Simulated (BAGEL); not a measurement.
# UHF/def2-SVPD (density fitting with qzvpp-jkfit) run of CH4NSi (SMILES [H]/N=C/[SiH2])

Aim: the vertical electron affinity of CH4NSi at UHF/def2-SVPD (density fitting with qzvpp-jkfit), from 2 runs. 

Program for the calculation: BAGEL 1.2.2.

2 further runs of the same task are left out: 2 set aside as unsound or not needed.

## 1. The structure to begin with

CH4NSi: 7 atoms, total charge 0, spin state doublet. As SMILES, `[H]/N=C/[SiH2]`. The shape is that of a GFN2-xTB optimisation.

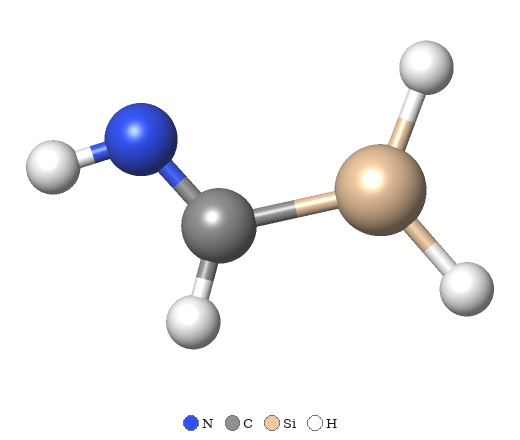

The structure, seen from a chosen angle (nitrogen blue, carbon grey, silicon light orange, hydrogen white).

## 2. A single-point energy at UHF/def2-SVPD (density fitting with qzvpp-jkfit)

File input.json:

```json
{ "bagel" : [

{
  "title" : "molecule",
  "basis" : "def2-svpd.json",
  "df_basis" : "qzvpp-jkfit",
  "angstrom" : "true",
  "geometry" : [
    { "atom" : "N", "xyz" : [   -1.548860,   -0.132150,   -0.159430 ] },
    { "atom" : "C", "xyz" : [   -0.314040,   -0.117140,   -0.518110 ] },
    { "atom" : "Si", "xyz" : [    0.986230,    0.201460,    0.727650 ] },
    { "atom" : "H", "xyz" : [   -2.206780,   -0.315210,   -0.914920 ] },
    { "atom" : "H", "xyz" : [    0.010790,   -0.289530,   -1.556520 ] },
    { "atom" : "H", "xyz" : [    0.698950,    0.439760,    2.123830 ] },
    { "atom" : "H", "xyz" : [    2.373720,    0.212800,    0.297500 ] }
  ]
},
{ "title" : "uhf", "nopen" : 1 },
{ "title" : "print", "file" : "orbitals.molden", "orbitals" : "true" }

]}
```

The basis set def2-SVPD is read from a file made from the Basis Set Exchange's data (not shown).

On the command line:

```
BAGEL_NUM_THREADS=1 BAGEL input.json > input.out
```

What it wrote:

```text
* using 1 threads per process

  ===============================================================
  ===============================================================

  *** Geometry ***

  { "atom" : "N", "xyz" : [     -2.926921,     -0.249727,     -0.301279 ] },
  { "atom" : "C", "xyz" : [     -0.593450,     -0.221363,     -0.979086 ] },
  { "atom" : "Si", "xyz" : [      1.863705,      0.380704,      1.375059 ] },
  { "atom" : "H", "xyz" : [     -4.170210,     -0.595661,     -1.728948 ] },
  { "atom" : "H", "xyz" : [      0.020390,     -0.547132,     -2.941397 ] },
  { "atom" : "H", "xyz" : [      1.320824,      0.831026,      4.013457 ] },
  { "atom" : "H", "xyz" : [      4.485681,      0.402134,      0.562194 ] },

  Number of auxiliary basis functions:      352

  Since a DF basis is specified, we compute 2- and 3-index integrals:
    o Being stored without compression. Storage requirement is 0.026 GB

  Number of basis functions:       96
  Number of electrons      :       31

    * METHOD: MOLECULE                             0.18

  *** Open-shell HF ***

  === Nuclear Repulsion ===
    91.1490195402

      * DIIS with orbital gradients will be used.

  === UHF iteration (def2-svpd.json) ===
      0       -383.09910088          0.03777823           0.10
      1       -383.21214911          0.03402052           0.10
      2       -383.27409767          0.02235851           0.10
      3       -383.33385063          0.00270669           0.10
      4       -383.33858262          0.00148882           0.12
      5       -383.34082794          0.00081576           0.10
      6       -383.34286162          0.00041789           0.10
      7       -383.34355973          0.00030582           0.09
      8       -383.34414872          0.00023808           0.09
      9       -383.34471828          0.00013644           0.09
     10       -383.34496516          0.00005681           0.09
     11       -383.34497739          0.00002605           0.09
     12       -383.34498169          0.00000744           0.11
     13       -383.34498197          0.00000344           0.09
     14       -383.34498211          0.00000140           0.09
     15       -383.34498214          0.00000084           0.11
     16       -383.34498215          0.00000055           0.11
     17       -383.34498216          0.00000037           0.10
     18       -383.34498216          0.00000017           0.09
     19       -383.34498216          0.00000008           0.09
     20       -383.34498216          0.00000006           0.09
     21       -383.34498216          0.00000004           0.10
     22       -383.34498216          0.00000003           0.09
     23       -383.34498216          0.00000002           0.09
     24       -383.34498216          0.00000001           0.09
    * SCF iteration converged.

    * S^2 (UHF) is 0.9439

    * Permanent dipole moment:
           (   -0.315057,     0.084309,     0.560931) a.u.

    * METHOD: UHF                                  2.64

    * METHOD: PRINT                                0.02

  ===============================================================
```

Wall time 3.3 s (1 thread of Intel Xeon Platinum 8259CL at 2.50GHz (Skylake/Cascade Lake), shared host); peak memory 0.095 GiB.

## 3. The singlet anion at the same level

input.json, as its differences from that of step 2:

```diff
@@ -17,3 +17,3 @@
 },
-{ "title" : "uhf", "nopen" : 1 },
+{ "title" : "hf", "charge" : -1 },
 { "title" : "print", "file" : "orbitals.molden", "orbitals" : "true" }
```

The basis set def2-SVPD is read from a file made from the Basis Set Exchange's data (not shown).

On the command line:

```
BAGEL_NUM_THREADS=1 BAGEL input.json > input.out
```

What it wrote:

```text
* using 1 threads per process

  ===============================================================
  ===============================================================

  *** Geometry ***

  { "atom" : "N", "xyz" : [     -2.926921,     -0.249727,     -0.301279 ] },
  { "atom" : "C", "xyz" : [     -0.593450,     -0.221363,     -0.979086 ] },
  { "atom" : "Si", "xyz" : [      1.863705,      0.380704,      1.375059 ] },
  { "atom" : "H", "xyz" : [     -4.170210,     -0.595661,     -1.728948 ] },
  { "atom" : "H", "xyz" : [      0.020390,     -0.547132,     -2.941397 ] },
  { "atom" : "H", "xyz" : [      1.320824,      0.831026,      4.013457 ] },
  { "atom" : "H", "xyz" : [      4.485681,      0.402134,      0.562194 ] },

  Number of auxiliary basis functions:      352

  Since a DF basis is specified, we compute 2- and 3-index integrals:
    o Being stored without compression. Storage requirement is 0.026 GB

  Number of basis functions:       96
  Number of electrons      :       31

    * METHOD: MOLECULE                             0.18

  *** RHF ***

  === Nuclear Repulsion ===
    91.1490195402

      * DIIS with orbital gradients will be used.

  === RHF iteration (def2-svpd.json) ===
      0       -382.94034246          0.02659593           0.05
      1       -382.96066770          0.03104183           0.04
      2       -383.30104427          0.00370982           0.04
      3       -383.31077820          0.00158298           0.04
      4       -383.31271237          0.00068132           0.05
      5       -383.31347417          0.00026561           0.05
      6       -383.31360020          0.00006901           0.05
      7       -383.31360794          0.00002003           0.04
      8       -383.31360845          0.00000642           0.05
      9       -383.31360851          0.00000220           0.05
     10       -383.31360851          0.00000113           0.05
     11       -383.31360851          0.00000047           0.05
     12       -383.31360851          0.00000018           0.05
     13       -383.31360851          0.00000009           0.05
     14       -383.31360851          0.00000005           0.05
     15       -383.31360851          0.00000002           0.04
     16       -383.31360851          0.00000000           0.04
    * SCF iteration converged.

    * Permanent dipole moment:
           (    0.250269,     0.188779,     0.912833) a.u.

    * METHOD: HF                                   0.92

    * METHOD: PRINT                                0.02

  ===============================================================
```

It took 1.4 s on 1 thread of Intel Xeon Platinum 8259CL at 2.50GHz (Skylake/Cascade Lake), shared host; peak memory 0.095 GiB.

## 4. What came out

Level: UHF/def2-SVPD (density fitting with qzvpp-jkfit).

| quantity | value |
| --- | --- |
| doublet CH4NSi: total energy | -383.34498 Eh |
| doublet CH4NSi: dipole moment | 1.65 D |
| doublet CH4NSi: ⟨S²⟩ | 0.944 |
| singlet anion: total energy | -383.31361 Eh |
| singlet anion: HOMO energy | -0.15 eV |
| singlet anion: LUMO energy | 6.71 eV |
| singlet anion: HOMO–LUMO gap (to an unbound level, set by the basis) | 6.85 eV |
| vertical electron affinity (to the singlet anion) | -0.854 eV |

What this shows: The anion lies 0.85 eV (82.4 kJ/mol) above the neutral: the electron isn't bound at this level, and such a value depends on the basis. Hartree–Fock misses the correlation that binds many anions. ⟨S²⟩ (doublet CH4NSi) is 0.94 where a pure doublet has 0.75: the reference is spin-contaminated.
